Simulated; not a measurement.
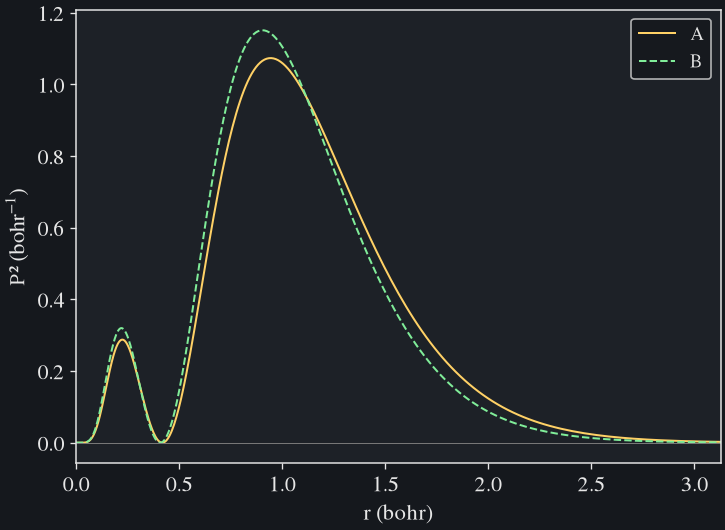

Two nuclei with the same 86 electrons, [Xe] 4f14 5d10 5f3 6s2 6p3 (open shells shared over both j by 2j + 1), were computed: Am⁹⁺; Pu⁸⁺. All numbers are computed, not measured: Dirac Kohn-Sham, PBEsol, spin-unpolarised, spherical densities, point nucleus (the in-house radial solver).

The plot shows P² of the 5f7/2 orbital in both runs (large components where relativistic).

Which curve belongs to which run?

A is Pu⁸⁺ (⟨r⟩ = 1.12 bohr, eigenvalue −104.0 eV); B is Am⁹⁺ (⟨r⟩ = 1.06 bohr, eigenvalue −125.9 eV). The larger nuclear charge pulls the orbital in.

Of two timed runs behind this, the shorter took 0.29 s of wall time and the longer 0.3 s, on one thread (processor not recorded).
